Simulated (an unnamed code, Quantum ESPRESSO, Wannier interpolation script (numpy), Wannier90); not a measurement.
# Mn4N: intrinsic Hall effects, part 2 of 3

Wanted: a Wannier model of Mn4N with spin–orbit coupling, checked against the run, and its Hall response.

Quantum ESPRESSO and Wannier90; PBE, plane waves, spinors with spin–orbit coupling; Wannier interpolation.

So far. Step 2 (The state with spin–orbit coupling): The run ends ferrimagnetic, in the typed pattern.

### 6. Wannier90

Level of this step: PBE plane-wave DFT on spinors with spin-orbit coupling, PseudoDojo norm-conserving fully relativistic potentials; Wannier functions (Wannier90).

The subspace is chosen for smoothness across the zone with the frozen states kept; with no localisation steps the functions are the projections of the trial orbitals on that subspace.

Input file w.win:

```
num_wann = 80
num_bands = 162
exclude_bands = 1-32
dis_win_max = 64.11
dis_froz_max = 19.64
dis_num_iter = 100
dis_conv_tol = 1e-7
dis_mix_ratio = 0.8
num_iter = 0
conv_tol = 1e-6
conv_window = 4
num_print_cycles = 50
guiding_centres = true
spinors = true
spn_formatted = true
write_u_matrices = true
begin projections
f=0.000000,0.000000,0.000000:s;p;d
f=0.500000,0.500000,0.000000:s;p;d
f=0.500000,0.000000,0.500000:s;p;d
f=0.000000,0.500000,0.500000:s;p;d
f=0.500000,0.500000,0.500000:s;p
end projections
begin unit_cell_cart
ang
 3.86500000 0.00000000 0.00000000
 0.00000000 3.86500000 0.00000000
 0.00000000 0.00000000 3.86500000
end unit_cell_cart
begin atoms_frac
Mn 0.00000000 0.00000000 0.00000000
Mn 0.50000000 0.50000000 0.00000000
Mn 0.50000000 0.00000000 0.50000000
Mn 0.00000000 0.50000000 0.50000000
N 0.50000000 0.50000000 0.50000000
end atoms_frac
mp_grid = 4 4 4
begin kpoints
 0.0000000000 0.0000000000 0.0000000000
 0.0000000000 0.0000000000 0.2500000000
 0.0000000000 0.0000000000 0.5000000000
 ... (the rest of the uniform mesh)
end kpoints
```

Launch:

```
> OMP_NUM_THREADS=1 mpirun -n 16 wannier90.x w > wannier90.out
```

Log:

```text
[excerpt: banners, tables of k-points and intermediate centres left out]
                                    SYSTEM
                                    ------
                              Lattice Vectors (Ang)
                    a_1     3.865000   0.000000   0.000000
                    a_2     0.000000   3.865000   0.000000
                    a_3     0.000000   0.000000   3.865000
                   Unit Cell Volume:      57.73624  (Ang^3)
                        Reciprocal-Space Vectors (Ang^-1)
                    b_1     1.625662   0.000000   0.000000
                    b_2     0.000000   1.625662   0.000000
                    b_3     0.000000   0.000000   1.625662
 *----------------------------------------------------------------------------*
 |   Site       Fractional Coordinate          Cartesian Coordinate (Ang)     |
 +----------------------------------------------------------------------------+
 | mn   1   0.00000   0.00000   0.00000   |    0.00000   0.00000   0.00000    |
 | mn   2   0.50000   0.50000   0.00000   |    1.93250   1.93250   0.00000    |
 | mn   3   0.50000   0.00000   0.50000   |    1.93250   0.00000   1.93250    |
 | mn   4   0.00000   0.50000   0.50000   |    0.00000   1.93250   1.93250    |
 | n    1   0.50000   0.50000   0.50000   |    1.93250   1.93250   1.93250    |
 *----------------------------------------------------------------------------*
                                ------------
                                K-POINT GRID
                                ------------
             Grid size =  4 x  4 x  4      Total points =   64
 *---------------------------------- MAIN ------------------------------------*
[... cut ...]
  WF centre and spread   48  (  1.932500, -0.000000,  1.932500 )     0.58966732
  WF centre and spread   49  (  1.932500, -0.000000,  1.932500 )     0.60055725
  WF centre and spread   50  (  1.932500, -0.000000,  1.932500 )     0.57649960
  WF centre and spread   51  (  1.932500,  0.000000,  1.932500 )     0.58399131
  WF centre and spread   52  (  1.932500, -0.000000,  1.932500 )     0.55378173
  WF centre and spread   53  (  1.932500, -0.000000,  1.932500 )     0.60056454
  WF centre and spread   54  (  1.932500,  0.000000,  1.932500 )     0.57649230
  WF centre and spread   55  ( -0.000000,  1.932500,  1.932500 )     1.71526987
  WF centre and spread   56  ( -0.000000,  1.932500,  1.932500 )     1.69195698
  WF centre and spread   57  ( -0.000000,  1.932500,  1.932500 )     1.67722474
  WF centre and spread   58  ( -0.000000,  1.932500,  1.932500 )     1.65230777
  WF centre and spread   59  (  0.000000,  1.932500,  1.932500 )     1.70469045
  WF centre and spread   60  (  0.000000,  1.932500,  1.932500 )     1.68564861
  WF centre and spread   61  (  0.000000,  1.932500,  1.932500 )     1.67725588
  WF centre and spread   62  ( -0.000000,  1.932500,  1.932500 )     1.65227658
  WF centre and spread   63  (  0.000000,  1.932500,  1.932500 )     0.61645706
  WF centre and spread   64  ( -0.000000,  1.932500,  1.932500 )     0.58208145
  WF centre and spread   65  ( -0.000000,  1.932500,  1.932500 )     0.60055725
  WF centre and spread   66  ( -0.000000,  1.932500,  1.932500 )     0.57649960
  WF centre and spread   67  ( -0.000000,  1.932500,  1.932500 )     0.62539816
  WF centre and spread   68  ( -0.000000,  1.932500,  1.932500 )     0.58966732
  WF centre and spread   69  ( -0.000000,  1.932500,  1.932500 )     0.58399131
  WF centre and spread   70  (  0.000000,  1.932500,  1.932500 )     0.55378173
  WF centre and spread   71  (  0.000000,  1.932500,  1.932500 )     0.60056454
  WF centre and spread   72  ( -0.000000,  1.932500,  1.932500 )     0.57649230
  WF centre and spread   73  (  1.932500,  1.932500,  1.932500 )     0.59675672
  WF centre and spread   74  (  1.932500,  1.932500,  1.932500 )     0.62191896
  WF centre and spread   75  (  1.932500,  1.932500,  1.932500 )     0.53499694
  WF centre and spread   76  (  1.932500,  1.932500,  1.932500 )     0.54609137
  WF centre and spread   77  (  1.932500,  1.932500,  1.932500 )     0.53501502
  WF centre and spread   78  (  1.932500,  1.932500,  1.932500 )     0.54607330
  WF centre and spread   79  (  1.932500,  1.932500,  1.932500 )     0.53501502
  WF centre and spread   80  (  1.932500,  1.932500,  1.932500 )     0.54607330
  Sum of centres and spreads ( 85.030000, 85.030000, 85.030000 )    81.50305041
         Spreads (Ang^2)       Omega I      =    45.422237712
        ================       Omega D      =     0.000002103
                               Omega OD     =    36.080810596
    Final Spread (Ang^2)       Omega Total  =    81.503050411
 Writing checkpoint file w.chk... done
 *---------------------------------------------------------------------------*
 |                               PLOTTING                                    |
 *---------------------------------------------------------------------------*
 *===========================================================================*
 *===========================================================================*
 All done: wannier90 exiting
```

This step gave:

* gauge-invariant spread: 45.42 Å²
* diagonal spread: 2.10e-6 Å²
* off-diagonal spread: 36.08 Å²
* total spread: 81.50 Å²

### 7. Check of the interpolation

Before any sum the model is held against the path.

Input file w.win:

```
(the same file with)
geninterp = true
```

Launch:

```
> OMP_NUM_THREADS=1 postw90.x w > geninterp.out
```

Log:

```text
[excerpt: banners, tables of k-points and intermediate centres left out]
                                    SYSTEM
                                    ------
                              Lattice Vectors (Ang)
                    a_1     3.865000   0.000000   0.000000
                    a_2     0.000000   3.865000   0.000000
                    a_3     0.000000   0.000000   3.865000
                   Unit Cell Volume:      57.73624  (Ang^3)
                        Reciprocal-Space Vectors (Ang^-1)
                    b_1     1.625662   0.000000   0.000000
                    b_2     0.000000   1.625662   0.000000
                    b_3     0.000000   0.000000   1.625662
 *----------------------------------------------------------------------------*
 |   Site       Fractional Coordinate          Cartesian Coordinate (Ang)     |
 +----------------------------------------------------------------------------+
 | mn   1   0.00000   0.00000   0.00000   |    0.00000   0.00000   0.00000    |
 | mn   2   0.50000   0.50000   0.00000   |    1.93250   1.93250   0.00000    |
 | mn   3   0.50000   0.00000   0.50000   |    1.93250   0.00000   1.93250    |
 | mn   4   0.00000   0.50000   0.50000   |    0.00000   1.93250   1.93250    |
 | n    1   0.50000   0.50000   0.50000   |    1.93250   1.93250   1.93250    |
 *----------------------------------------------------------------------------*
 *-------------------------------- POSTW90 -----------------------------------*
 |  Number of Wannier Functions               :                80             |
 |  Number of electrons per state             :                 1             |
 |  Scissor shift applied to conduction bands :             0.000             |
 |  Number of valence bands                   :       not defined             |
[... cut ...]
 |  Global interpolation k-points defined     :                 F             |
 *----------------------------------------------------------------------------*
 *----------------------------------------------------------------------------*
 *------------------------Generic Band Interpolation--------------------------*
 |  Compute Properties at given k-points      :                 T             |
 |  Calculate band gradients                  :                 F             |
 |  Write data into a single file             :                 T             |
 *----------------------------------------------------------------------------*
 *---------------------------------- K-MESH ----------------------------------*
 +----------------------------------------------------------------------------+
 |                    Distance to Nearest-Neighbour Shells                    |
 |                    ------------------------------------                    |
 |          Shell             Distance (Ang^-1)          Multiplicity         |
 |          -----             -----------------          ------------         |
 +----------------------------------------------------------------------------+
 | The b-vectors are chosen automatically                                     |
 | The following shells are used:                       1                     |
 +----------------------------------------------------------------------------+
 |                        Shell   # Nearest-Neighbours                        |
 |                        -----   --------------------                        |
 |                          1               6                                 |
 +----------------------------------------------------------------------------+
 | Completeness relation is fully satisfied [Eq. (B1), PRB 56, 12847 (1997)]  |
 +----------------------------------------------------------------------------+
 |                  b_k Vectors (Ang^-1) and Weights (Ang^2)                  |
 |                  ----------------------------------------                  |
 |            No.         b_k(x)      b_k(y)      b_k(z)        w_b           |
 |            ---        --------------------------------     --------        |
 +----------------------------------------------------------------------------+
 |                           b_k Directions (Ang^-1)                          |
 |                           -----------------------                          |
 |            No.           x           y           z                         |
 |            ---        --------------------------------                     |
 +----------------------------------------------------------------------------+
 Reading restart information from file w.chk :
 written on   at 21:37:33 ... done
 *---------------------------------------------------------------------------*
 |                      Generic Band Interpolation routines                  |
 *---------------------------------------------------------------------------*
 |                                All done.                                  |
 *---------------------------------------------------------------------------*
 *===========================================================================*
 *===========================================================================*
 All done: postw90 exiting
[key lines of the parts left out:]
|  Fermi energy (eV)                         :             0.000             |
```

Wannier model against the run's bands. Electronic bands along the path, in eV, zero at the Fermi level; # counts the bands kept:

```csv
point,#27,#28,#29,#30,#31,#32,#33,#34
Γ,-0.12,-0.10,-0.09,-0.06,0.70,0.70,1.32,1.32
X,-0.22,-0.20,-0.10,-0.03,0.23,0.46,0.49,0.54
M,-0.47,-0.43,-0.29,-0.28,0.47,0.51,0.52,0.55
Γ,-0.12,-0.10,-0.09,-0.06,0.70,0.70,1.32,1.32
R,-0.41,-0.39,-0.21,-0.19,-0.18,0.17,0.19,0.21
X,-0.22,-0.20,-0.10,-0.03,0.23,0.46,0.49,0.54
```

The same for DFT:

```
point    #27    #28    #29    #30    #31   #32   #33   #34
    Γ  -0.12  -0.10  -0.09  -0.06   0.70  0.70  1.32  1.32
    X  -0.22  -0.20  -0.10  -0.03   0.23  0.46  0.49  0.54
    M  -0.47  -0.43  -0.29  -0.28   0.47  0.51  0.52  0.55
    Γ  -0.12  -0.10  -0.09  -0.06   0.70  0.70  1.32  1.32
    R  -0.41  -0.39  -0.21  -0.19  -0.18  0.17  0.19  0.21
    X  -0.22  -0.20  -0.10  -0.03   0.23  0.46  0.49  0.54
```

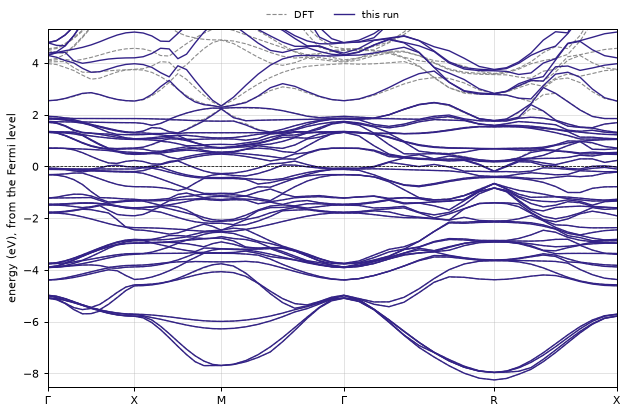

Electronic bands along the path; dashed: DFT.

Numbers from this step:

```yaml
miss_along_the_path_near_the_fermi_energy_r_m_s: 0.0037 eV
miss_along_the_path_near_the_fermi_energy_largest: 0.0329 eV
```

### 8. Hall conductivity by postw90

postw90 sums the same curvature point by point at zero temperature, here on a coarse mesh as a check of size and sign.

Input file w.win:

```
(the same file with)
berry = true
berry_task = ahc
berry_kmesh = 20 20 20
berry_curv_adpt_kmesh = 3
berry_curv_adpt_kmesh_thresh = 50
fermi_energy_min = 15.6416
fermi_energy_max = 17.6416
fermi_energy_step = 0.1
```

Launch:

```
> OMP_NUM_THREADS=1 mpirun -n 16 postw90.x w > ahc.out
```

Log:

```text
[excerpt: banners, tables of k-points and intermediate centres left out]
                                    SYSTEM
                                    ------
                              Lattice Vectors (Ang)
                    a_1     3.865000   0.000000   0.000000
                    a_2     0.000000   3.865000   0.000000
                    a_3     0.000000   0.000000   3.865000
                   Unit Cell Volume:      57.73624  (Ang^3)
                        Reciprocal-Space Vectors (Ang^-1)
                    b_1     1.625662   0.000000   0.000000
                    b_2     0.000000   1.625662   0.000000
                    b_3     0.000000   0.000000   1.625662
 *----------------------------------------------------------------------------*
 |   Site       Fractional Coordinate          Cartesian Coordinate (Ang)     |
 +----------------------------------------------------------------------------+
 | mn   1   0.00000   0.00000   0.00000   |    0.00000   0.00000   0.00000    |
 | mn   2   0.50000   0.50000   0.00000   |    1.93250   1.93250   0.00000    |
 | mn   3   0.50000   0.00000   0.50000   |    1.93250   0.00000   1.93250    |
 | mn   4   0.00000   0.50000   0.50000   |    0.00000   1.93250   1.93250    |
 | n    1   0.50000   0.50000   0.50000   |    1.93250   1.93250   1.93250    |
 *----------------------------------------------------------------------------*
 *-------------------------------- POSTW90 -----------------------------------*
 |  Number of Wannier Functions               :                80             |
 |  Number of electrons per state             :                 1             |
 |  Scissor shift applied to conduction bands :             0.000             |
 |  Number of valence bands                   :       not defined             |
[... cut ...]
 ==========   338.8489   338.8489   338.8489
 Fermi energy (ev):   16.6416
  Points triggering refinement:  192( 2.40%)
 AHC (S/cm)       x          y          z
 ==========     2.3576     2.3576     2.3576
 Fermi energy (ev):   16.7416
  Points triggering refinement:  138( 1.73%)
 AHC (S/cm)       x          y          z
 ==========    22.2218    22.2218    22.2218
 Fermi energy (ev):   16.8416
  Points triggering refinement:  230( 2.88%)
 AHC (S/cm)       x          y          z
 ==========    41.1653    41.1653    41.1653
 Fermi energy (ev):   16.9416
  Points triggering refinement:  248( 3.10%)
 AHC (S/cm)       x          y          z
 ==========   564.3259   564.3259   564.3259
 Fermi energy (ev):   17.0416
  Points triggering refinement:   86( 1.07%)
 AHC (S/cm)       x          y          z
 ==========   298.9960   298.9960   298.9960
 Fermi energy (ev):   17.1416
  Points triggering refinement:  446( 5.58%)
 AHC (S/cm)       x          y          z
 ==========   780.4628   780.4628   780.4628
 Fermi energy (ev):   17.2416
  Points triggering refinement:   90( 1.12%)
 AHC (S/cm)       x          y          z
 ==========   502.5126   502.5126   502.5126
 Fermi energy (ev):   17.3416
  Points triggering refinement:  310( 3.88%)
 AHC (S/cm)       x          y          z
 ==========   237.7713   237.7713   237.7713
 Fermi energy (ev):   17.4416
  Points triggering refinement:   96( 1.20%)
 AHC (S/cm)       x          y          z
 ==========   -51.5564   -51.5564   -51.5564
 Fermi energy (ev):   17.5416
  Points triggering refinement:   24( 0.30%)
 AHC (S/cm)       x          y          z
 ==========   -46.0923   -46.0923   -46.0923
 Fermi energy (ev):   17.6416
  Points triggering refinement:   60( 0.75%)
 AHC (S/cm)       x          y          z
 ==========   127.9489   127.9489   127.9489
 *===========================================================================*
 *===========================================================================*
 All done: postw90 exiting
```

T = 0 K, mesh [20, 20, 20]. Anomalous Hall conductivity, yz = zx = xy against shift of the Fermi energy, zero at the Fermi energy typed for the model:

```csv
shift of the Fermi energy (eV),"anomalous Hall conductivity, yz = zx = xy (S/cm)"
-1.000,-34.5
-0.900,-6.7
-0.800,-20.6
-0.700,-41.7
-0.600,17.3
-0.500,157
-0.400,-48.3
-0.300,91.2
-0.200,352
-0.100,339
0.000,2.4
0.100,22.2
0.200,41.2
0.300,564
0.400,299
0.500,780
0.600,502
0.700,238
0.800,-51.6
0.900,-46.1
1.000,128
```

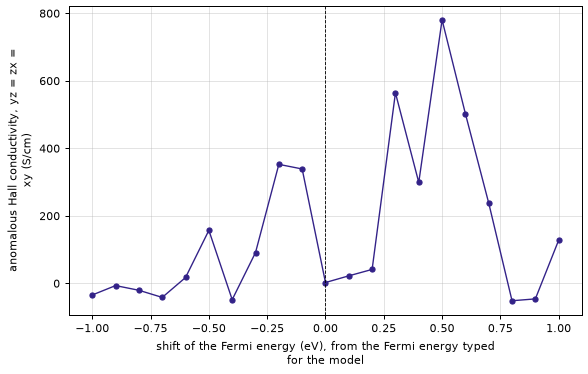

Anomalous Hall conductivity, yz = zx = xy against shift of the Fermi energy.

The scan is centred on the Fermi energy typed for the model. At zero temperature and on this coarse mesh it is a rough check: at zero shift it gives (2, 2, 2) S/cm, and the dense sum at 300 K, made further on, gives (134, 134, 134). The two lie far apart, so the check confirms nothing.

[end of part 2 of 3]

[Logs and program files are shortened in this print: banners, set-up blocks, solver, clock and traceback lines can be left out without a mark of their own.]

[Logs are printed without paths, hosts, clocks, repeated set-up lines and the standing remarks that a program may print on its own settings, such as how far it seeks lower states.]

[Hosts, paths, dates, database ids (printed as entryN), source tags and the programs' standing remarks are cut or masked in the printed files.]

[Where a cell is said to come from a database of computed structures, the database is the Materials Project.]

[Lattice constants of own cells that a recipe calls measured were typed without a cited source.]

[This study's Quantum ESPRESSO runs used version 7.5.]
